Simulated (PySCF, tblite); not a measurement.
# C6H5F2N: deprotonation, NMR shifts

Wanted: deprotonation, NMR shifts for C6H5F2N (`Nc1ccc(F)cc1F`).

Programs: tblite 0.8.0 and PySCF 2.14.0, with routines of our own; each step states its level. All values are computed. Atoms count from 0.

## (1) The system as given

14 atoms, charge 0, multiplicity 1; geometry from: start built from the parent or by distance geometry.

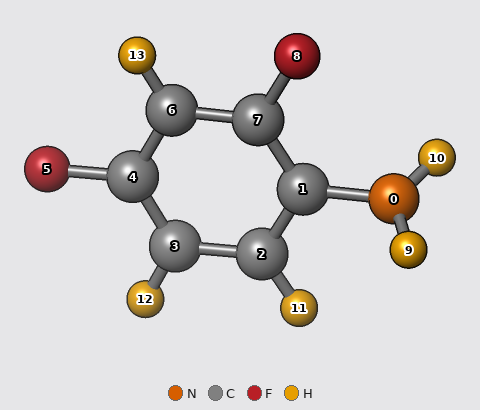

The starting geometry (nitrogen orange, carbon grey, fluorine red, hydrogen amber).

## (2) Geometry optimisation with GFN2-xTB

What the job is given:

```
{"job": {"kind": "relax", "xc": "GFN2-xTB", "basis": "xTB"}, "charge": 0, "multiplicity": 1}
N      2.281200    -0.586400    -0.049200
C      0.860500    -0.217000    -0.042700
C     -0.083000    -1.217700     0.082000
C     -1.449200    -0.890400     0.084100
C     -1.806700     0.422300     0.040100
F     -3.149200     0.742700     0.044600
C     -0.883600     1.457300    -0.081700
C      0.462500     1.098200    -0.087400
F      1.377300     2.094300    -0.192100
H      2.622000    -1.030600     0.846600
H      2.849900    -0.407800    -0.883700
H      0.264600    -2.237200     0.133500
H     -2.157100    -1.711600     0.198800
H     -1.190700     2.482900    -0.137300
```

Run with:

```bash
$ OMP_NUM_THREADS=1 python redox_run.py task.json out
```

This one command runs all jobs of the session in turn.

Standard output:

```text
step      E/eV     max force
  0    -754.99780    3.158
  1    -755.19904    1.318
  2    -755.26344    0.666
  3    -755.28808    0.431
  4    -755.29918    0.389
  5    -755.31280    0.406
  6    -755.32352    0.410
  7    -755.34820    0.523
  8    -755.38431    0.818
  9    -755.42880    1.010
 10    -755.50094    0.810
 11    -755.54862    0.508
 12    -755.57024    0.925
 13    -755.62050    0.621
 14    -755.67360    0.504
 15    -755.70454    0.667
 16    -755.71369    0.390
 17    -755.72206    0.269
 18    -755.73355    0.395
 19    -755.73917    0.332
 20    -755.74376    0.201
 21    -755.74682    0.148
 22    -755.75076    0.136
 23    -755.75417    0.133
 24    -755.75672    0.103
 25    -755.75909    0.245
 26    -755.76132    0.142
 27    -755.76407    0.111
 28    -755.76622    0.093
 29    -755.76754    0.099
 30    -755.76882    0.083
 31    -755.76943    0.065
 32    -755.76992    0.050
 33    -755.77054    0.064
 34    -755.77127    0.058
 35    -755.77177    0.038
 36    -755.77197    0.031
 37    -755.77207    0.026
 38    -755.77217    0.029
 39    -755.77228    0.035
 40    -755.77240    0.029
 41    -755.77254    0.028
 42    -755.77266    0.024
 43    -755.77275    0.017
 44    -755.77279    0.017
 45    -755.77282    0.016
 46    -755.77285    0.013
 47    -755.77288    0.014
 48    -755.77291    0.010
```

Step by step: (not every step is listed)

```tsv
step	energy from step 0 (eV)	largest force (eV/Å)
0	0.0000	3.1579
1	-0.2012	1.3182
2	-0.2656	0.6658
3	-0.2903	0.4306
4	-0.3014	0.3889
5	-0.3150	0.4062
6	-0.3257	0.4099
7	-0.3504	0.5234
8	-0.3865	0.8178
11	-0.5508	0.5079
14	-0.6758	0.5038
17	-0.7243	0.2689
20	-0.7460	0.2009
23	-0.7564	0.1330
26	-0.7635	0.1420
29	-0.7697	0.0985
32	-0.7721	0.0502
35	-0.7740	0.0381
38	-0.7744	0.0294
41	-0.7747	0.0284
43	-0.7749	0.0171
44	-0.7750	0.0175
45	-0.7750	0.0159
46	-0.7750	0.0132
47	-0.7751	0.0141
48	-0.7751	0.0097
```

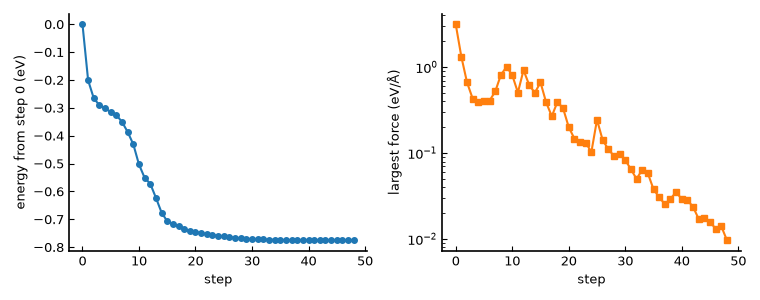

Energy and force, step by step.

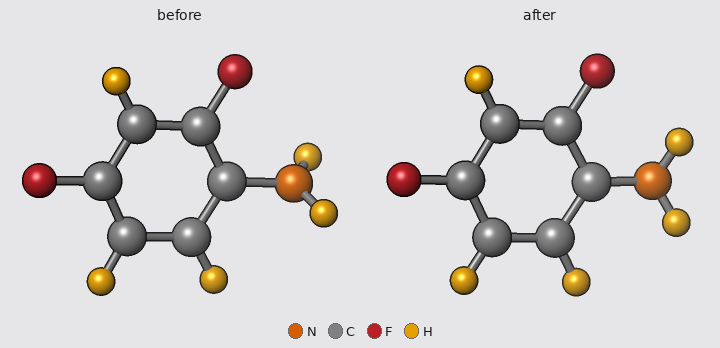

The geometry before (left) and after (right).

Distances of close pairs at the start and the end, largest changes first:

```tsv
bond	before (Å)	after (Å)	change (Å)
N0–C1	1.468	1.372	-0.096
N0–H9	1.056	1.005	-0.051
C4–F5	1.380	1.351	-0.029
C1–C7	1.375	1.400	+0.025
C2–C3	1.405	1.382	-0.023
C3–C4	1.361	1.382	+0.021
N0–H10	1.026	1.007	-0.019
C6–C7	1.393	1.377	-0.016
```

The end geometry stands in the next job.

## (3) Infrared spectrum with GFN2-xTB

What the job is given:

```
{"job": {"kind": "ir", "xc": "GFN2-xTB", "basis": "xTB"}, "charge": 0, "multiplicity": 1}
N      2.229010    -0.571443    -0.163834
C      0.898858    -0.256011    -0.046505
C     -0.083388    -1.230593     0.140652
C     -1.424996    -0.901807     0.174446
C     -1.801251     0.419582     0.024111
F     -3.111964     0.744819     0.052615
C     -0.865850     1.424759    -0.150664
C      0.463470     1.067442    -0.183027
F      1.401575     2.035983    -0.339078
H      2.530473    -1.457731     0.202526
H      2.884020     0.187944    -0.073756
H      0.220658    -2.259241     0.258182
H     -2.178536    -1.659260     0.316871
H     -1.163434     2.454611    -0.256871
```

Standard output:

```text
mode    cm-1     km/mol
  1     135.8      0.22
  2     220.7      3.36
  3     274.8      7.72
  4     312.7      1.49
  5     359.5      2.74
  6     377.3     36.03
  7     413.5      2.89
  8     424.2      4.20
  9     473.0      6.08
 10     488.7    369.59
 11     542.9      4.40
 12     553.7      0.08
 13     649.5      0.09
 14     705.9     16.84
 15     814.3     22.75
 16     820.7     58.37
 17     863.8      8.30
 18     898.6      0.12
 19     960.4     67.71
 20    1020.6     10.63
 21    1098.6     86.01
 22    1148.1     31.15
 23    1197.7     82.17
 24    1238.1     55.31
 25    1335.1     23.18
 26    1354.6      2.31
 27    1434.5      5.68
 28    1476.3     14.15
 29    1520.2    444.52
 30    1577.8     14.82
 31    1619.3     31.26
 32    3096.7     17.26
 33    3118.4     10.35
 34    3129.5      1.49
 35    3471.9     19.77
 36    3530.7      6.36
ZPE 255.152  H(298)-E 277.888  G(298)-E 171.387 kJ/mol  S 357.21 J/(mol K)
```

Which atoms move in the most intense modes:

```tsv
cm⁻¹	km/mol	atoms
377	36.0	H9 63 %, H10 20 %
489	369.6	H10 49 %, H9 24 %, N0 20 %
821	58.4	H11 36 %, H12 28 %, C2 11 %
960	67.7	C3 28 %, C6 20 %, F5 12 %
1099	86.0	H13 36 %, C7 19 %, H12 12 %
1198	82.2	C7 29 %, H13 16 %
1238	55.3	H11 38 %, C4 18 %, H12 16 %
1520	444.5	C1 25 %, N0 14 %, C6 13 %
```

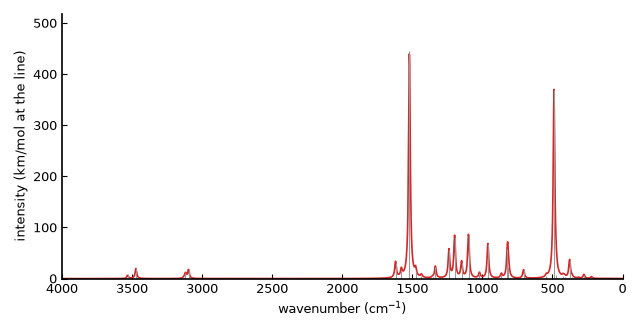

The infrared spectrum from these modes, unscaled. Lines are broadened to a width of 14 cm⁻¹ (Lorentzian).

## (4) Optimising the geometry at PBE0-D3(BJ)/ma-def2-SVP

The job, as its differences from that of step 3:

```diff
@@ -1,2 +1,2 @@
-{"job": {"kind": "ir", "xc": "GFN2-xTB", "basis": "xTB"}, "charge": 0, "multiplicity": 1}
+{"job": {"xc": "PBE0", "basis": "ma-def2-SVP", "d3": "d3bj", "grid": 1, "kind": "geom"}, "charge": 0, "multiplicity": 1}
 N      2.229010    -0.571443    -0.163834
```

Standard output:

```text
step   0  E = -485.23273911  max force = 0.011851
step   1  E = -485.23383648  max force = 0.001988
step   2  E = -485.23388250  max force = 0.000699
step   3  E = -485.23390345  max force = 0.000965
step   4  E = -485.23384048  max force = 0.002490
step   5  E = -485.23390636  max force = 0.000642
step   6  E = -485.23391537  max force = 0.000167
optimisation converged
```

Wall time 1.7 min (1 thread of Arm Neoverse V1, shared host).

The steps of the relaxation: (the energy doesn't fall at every step)

```tsv
step	energy from step 0 (eV)	largest force component (eV/Å)
0	0.0000	0.6094
1	-0.0299	0.1022
2	-0.0311	0.0359
3	-0.0317	0.0496
4	-0.0300	0.1280
5	-0.0318	0.0330
6	-0.0320	0.0086
```

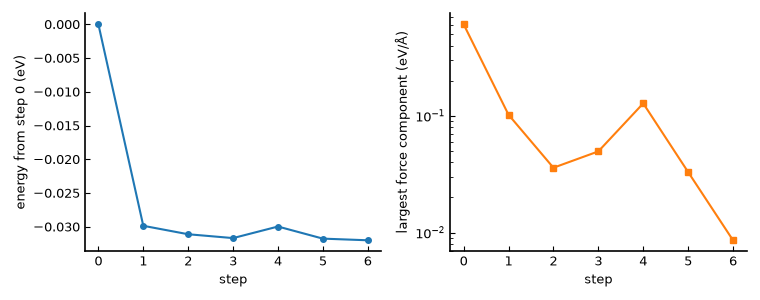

Energy and largest force along the relaxation.

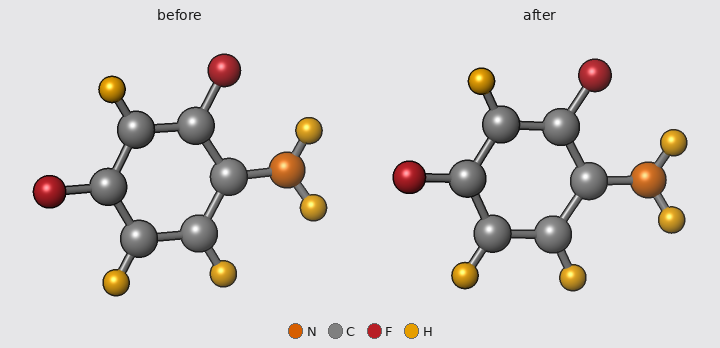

Before and after, at one scale.

Close pairs (by a distance rule), those that changed most:

```tsv
bond	before (Å)	after (Å)	change (Å)
C2–H11	1.079	1.093	+0.014
C7–F8	1.357	1.344	-0.013
C3–H12	1.078	1.091	+0.013
C6–H13	1.077	1.090	+0.013
C2–C3	1.382	1.393	+0.012
C4–F5	1.351	1.340	-0.011
N0–C1	1.372	1.381	+0.009
C6–C7	1.377	1.384	+0.007
```

The final coordinates are the input of the step that follows.

```tsv
at the end point	value
point group (found at 0.08 Å tolerance)	C1
rotational constants (GHz, main isotopes)	3.118, 1.287, 0.912
dipole moment (D)	2.81
```

## (5) Single point (C6H5F2N): wB97X-D3(BJ)/ma-def2-TZVP

Geometry: PBE0-D3(BJ)/ma-def2-SVP.

What the job is given:

```
{"job": {"kind": "sp", "xc": "wB97X", "basis": "ma-def2-TZVP", "d3": "d3bj", "grid": 2}, "charge": 0, "multiplicity": 1}
N      2.190309    -0.772634    -0.099099
C      0.877773    -0.347288    -0.037061
C     -0.206225    -1.225979     0.095679
C     -1.522271    -0.768108     0.106150
C     -1.765996     0.591233    -0.023060
F     -3.026881     1.043677    -0.016843
C     -0.726381     1.503804    -0.156685
C      0.568572     1.014658    -0.160841
F      1.595760     1.873256    -0.279079
H      2.400902    -1.664592     0.326619
H      2.897875    -0.065665     0.051037
H     -0.009949    -2.296871     0.188455
H     -2.358523    -1.460727     0.210525
H     -0.916468     2.572865    -0.253701
```

Standard output:

```text
coarse grid: 12856 points
cycle   1  E = -486.3296821713  dE =  2.072e+00  |g| = 7.075e-01  |ddm| = 5.017e+00
cycle   2  E = -486.3468423960  dE = -1.716e-02  |g| = 7.384e-01  |ddm| = 1.694e+00
cycle   3  E = -486.4256152902  dE = -7.877e-02  |g| = 7.231e-02  |ddm| = 6.531e-01
cycle   4  E = -486.4265894412  dE = -9.742e-04  |g| = 2.776e-02  |ddm| = 1.889e-01
cycle   5  E = -486.4267649905  dE = -1.755e-04  |g| = 9.387e-03  |ddm| = 6.401e-02
cycle   6  E = -486.4267853999  dE = -2.041e-05  |g| = 1.697e-03  |ddm| = 3.142e-02
cycle   7  E = -486.4267871834  dE = -1.783e-06  |g| = 1.048e-03  |ddm| = 8.304e-03
final grid: 128312 points
cycle   8  E = -486.4094957771  dE = -8.043e-05  |g| = 6.469e-03  |ddm| = 1.619e-01
cycle   9  E = -486.4094966176  dE = -8.405e-07  |g| = 6.163e-03  |ddm| = 1.601e-02
cycle  10  E = -486.4095013870  dE = -4.769e-06  |g| = 6.556e-04  |ddm| = 5.426e-03
cycle  11  E = -486.4095014742  dE = -8.726e-08  |g| = 2.281e-04  |ddm| = 1.394e-03
cycle  12  E = -486.4095014930  dE = -1.881e-08  |g| = 5.057e-05  |ddm| = 6.104e-04
cycle  13  E = -486.4095014959  dE = -2.857e-09  |g| = 2.897e-05  |ddm| = 5.457e-04
converged SCF energy = -486.4095014959
```

Wall time 35 s (1 thread of Arm Neoverse V1, shared host); peak memory 1.5 GiB.

## (6) Optimising the geometry with GFN2-xTB

This step treats C₆H₄F₂N−, `[NH-]c1ccc(F)cc1F`.

What the job is given:

```
{"job": {"kind": "relax", "xc": "GFN2-xTB", "basis": "xTB"}, "charge": -1, "multiplicity": 1}
N      2.206600    -0.778800    -0.104400
C      0.867000    -0.338600    -0.060100
C     -0.188800    -1.233600     0.098900
C     -1.524800    -0.753500     0.085500
C     -1.769200     0.587400    -0.011700
F     -3.037900     1.042000    -0.025600
C     -0.726000     1.509600    -0.167700
C      0.580000     1.023700    -0.155800
F      1.604800     1.866400    -0.280300
H      2.888500    -0.068300     0.056300
H     -0.016900    -2.300800     0.181600
H     -2.367000    -1.467400     0.210400
H     -0.927600     2.575200    -0.237100
```

Standard output:

```text
step      E/eV     max force
  0    -746.69286    5.503
  1    -747.06770    2.096
  2    -747.15340    0.799
  3    -747.18196    0.710
  4    -747.23688    0.364
  5    -747.24594    0.259
  6    -747.25251    0.242
  7    -747.25680    0.198
  8    -747.26004    0.137
  9    -747.26225    0.105
 10    -747.26380    0.100
 11    -747.26467    0.073
 12    -747.26514    0.051
 13    -747.26548    0.044
 14    -747.26584    0.053
 15    -747.26618    0.048
 16    -747.26641    0.037
 17    -747.26655    0.031
 18    -747.26667    0.030
 19    -747.26679    0.035
 20    -747.26687    0.030
 21    -747.26692    0.018
 22    -747.26695    0.014
 23    -747.26698    0.015
 24    -747.26700    0.012
 25    -747.26702    0.013
 26    -747.26704    0.018
 27    -747.26709    0.025
 28    -747.26715    0.028
 29    -747.26720    0.022
 30    -747.26724    0.016
 31    -747.26726    0.014
 32    -747.26728    0.013
 33    -747.26729    0.009
```

The steps of the relaxation: (not every step is listed)

```tsv
step	energy from step 0 (eV)	largest force (eV/Å)
0	0.0000	5.5031
1	-0.3748	2.0960
2	-0.4605	0.7989
3	-0.4891	0.7103
4	-0.5440	0.3639
5	-0.5531	0.2587
6	-0.5597	0.2422
7	-0.5639	0.1981
8	-0.5672	0.1366
10	-0.5709	0.0998
12	-0.5723	0.0506
14	-0.5730	0.0529
16	-0.5735	0.0374
18	-0.5738	0.0303
20	-0.5740	0.0299
22	-0.5741	0.0144
24	-0.5741	0.0124
26	-0.5742	0.0176
28	-0.5743	0.0281
29	-0.5743	0.0216
30	-0.5744	0.0165
31	-0.5744	0.0136
32	-0.5744	0.0131
33	-0.5744	0.0091
```

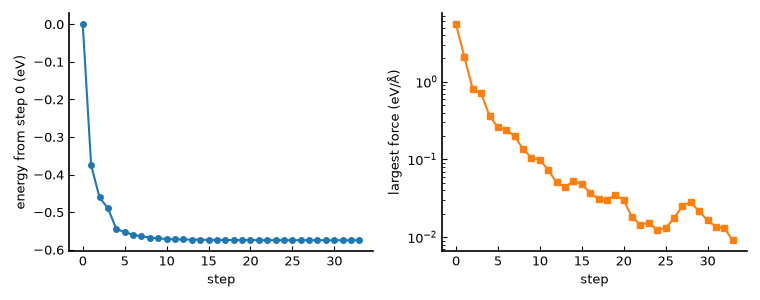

Energy and largest force along the relaxation.

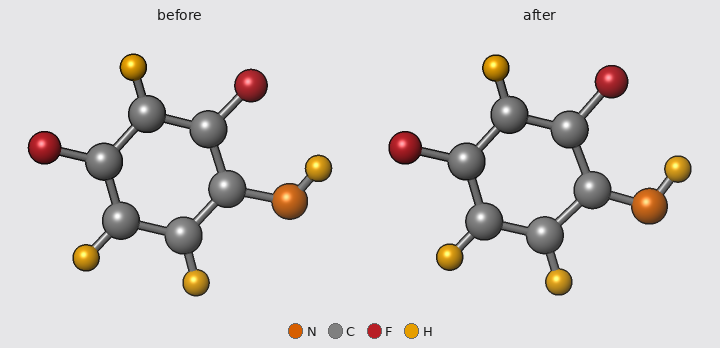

Before and after, at one scale.

Close pairs (by a distance rule), those that changed most:

```tsv
bond	before (Å)	after (Å)	change (Å)
N0–C1	1.411	1.307	-0.104
C7–F8	1.333	1.390	+0.057
C2–C3	1.420	1.371	-0.049
C4–F5	1.348	1.389	+0.041
C1–C7	1.395	1.436	+0.041
C1–C2	1.393	1.433	+0.040
C3–H11	1.111	1.083	-0.028
N0–H9	0.998	1.023	+0.026
```

The next job starts from the end point, and lists it.

## (7) Vibrational analysis with GFN2-xTB

What the job is given:

```
{"job": {"kind": "ir", "xc": "GFN2-xTB", "basis": "xTB"}, "charge": -1, "multiplicity": 1}
N      2.142976    -0.849139    -0.001160
C      0.933705    -0.354540    -0.016354
C     -0.202839    -1.219961     0.097157
C     -1.496512    -0.767528     0.089248
C     -1.754962     0.589878    -0.030502
F     -3.066190     1.047294    -0.036728
C     -0.718459     1.502710    -0.147211
C      0.565038     1.028206    -0.140200
F      1.581497     1.968264    -0.261011
H      2.843565    -0.108554    -0.090350
H      0.003086    -2.276803     0.192030
H     -2.326336    -1.458313     0.176107
H     -0.915751     2.561679    -0.241004
```

Standard output:

```text
mode    cm-1     km/mol
  1     116.5      4.54
  2     215.6      7.40
  3     278.7      2.33
  4     311.5      4.74
  5     325.5      0.02
  6     383.2      2.10
  7     401.8      1.07
  8     467.5      3.25
  9     484.0      0.82
 10     545.4      5.03
 11     629.7      0.06
 12     675.9     42.14
 13     724.7     69.14
 14     788.1     17.39
 15     797.0     38.89
 16     844.5     12.45
 17     882.9      0.05
 18     920.8    133.00
 19    1058.1     84.66
 20    1103.4     31.69
 21    1163.8     18.04
 22    1196.0    130.70
 23    1255.0     21.91
 24    1366.2     65.59
 25    1387.8      0.70
 26    1474.9     34.50
 27    1519.0     20.64
 28    1551.6    242.08
 29    1633.8    306.39
 30    3034.8     93.86
 31    3062.9    110.98
 32    3068.9     62.99
 33    3263.3    122.38
ZPE 220.908  H(298)-E 242.998  G(298)-E 137.271 kJ/mol  S 354.61 J/(mol K)
```

Which atoms move in the most intense modes:

```tsv
cm⁻¹	km/mol	atoms
921	133.0	C3 29 %, C6 22 %, C4 12 %, F5 12 %
1058	84.7	C7 24 %, H12 14 %, H11 13 %, C2 11 %
1196	130.7	C4 24 %, H10 24 %, C7 20 %, H9 10 %
1552	242.1	C1 32 %, C6 18 %, N0 16 %, C3 11 %
1634	306.4	C1 29 %, C2 20 %, C3 14 %, C7 13 %
3035	93.9	H11 87 %
3063	111.0	H12 88 %
3263	122.4	H9 94 %
```

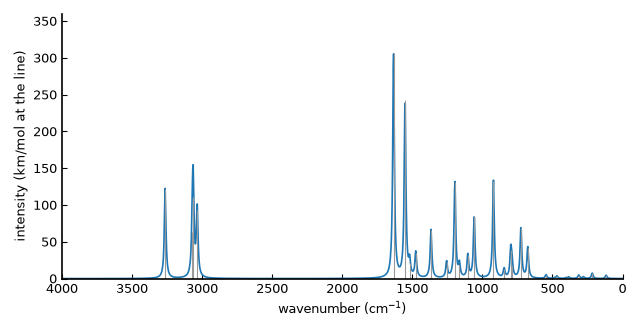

The infrared spectrum from these modes, unscaled. Lines are broadened to a width of 14 cm⁻¹ (Lorentzian).

## (8) Relaxing the molecule at PBE0-D3(BJ)/ma-def2-SVP

This step treats C6H4F2N−, `[NH-]c1ccc(F)cc1F`.

The job, as its differences from that of step 7:

```diff
@@ -1,2 +1,2 @@
-{"job": {"kind": "ir", "xc": "GFN2-xTB", "basis": "xTB"}, "charge": -1, "multiplicity": 1}
+{"job": {"xc": "PBE0", "basis": "ma-def2-SVP", "d3": "d3bj", "grid": 1, "kind": "geom"}, "charge": -1, "multiplicity": 1}
 N      2.142976    -0.849139    -0.001160
```

Standard output:

```text
step   0  E = -484.64318872  max force = 0.024790
step   1  E = -484.64285981  max force = 0.006714
step   2  E = -484.64483057  max force = 0.002929
step   3  E = -484.64506676  max force = 0.006155
step   4  E = -484.64547836  max force = 0.002618
step   5  E = -484.64546623  max force = 0.003116
step   6  E = -484.64554328  max force = 0.000497
step   7  E = -484.64554800  max force = 0.000342
optimisation converged
```

It took 1.8 min on 1 thread of Arm Neoverse V1, shared host.

Step by step: (the energy doesn't fall at every step)

```tsv
step	energy from step 0 (eV)	largest force component (eV/Å)
0	0.0000	1.2748
1	0.0090	0.3452
2	-0.0447	0.1506
3	-0.0511	0.3165
4	-0.0623	0.1346
5	-0.0620	0.1602
6	-0.0641	0.0256
7	-0.0642	0.0176
```

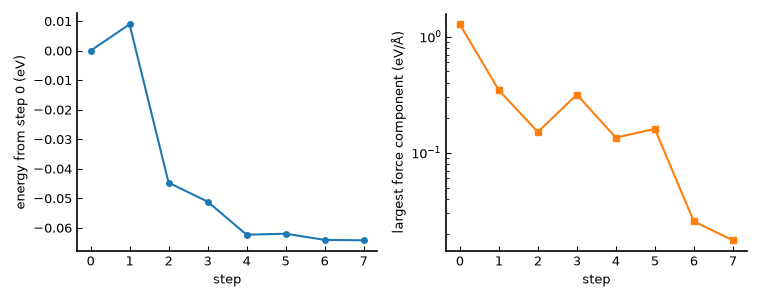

Energy and largest force along the relaxation.

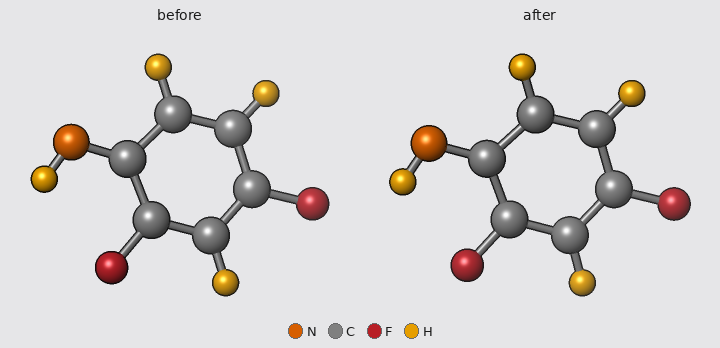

Before and after, at one scale.

Close pairs (by a distance rule), those that changed most:

```tsv
bond	before (Å)	after (Å)	change (Å)
C7–F8	1.390	1.365	-0.024
C2–C3	1.371	1.392	+0.021
N0–C1	1.307	1.326	+0.019
C4–F5	1.389	1.370	-0.019
C6–C7	1.368	1.381	+0.013
C2–H10	1.081	1.094	+0.013
C6–H12	1.081	1.092	+0.011
C3–H11	1.083	1.094	+0.011
```

The next job starts from the end point, and lists it.

```tsv
at the end point	value
point group (found at 0.08 Å tolerance)	Cs
rotational constants (GHz, main isotopes)	3.091, 1.297, 0.913
```

[end of part 1 of 4]
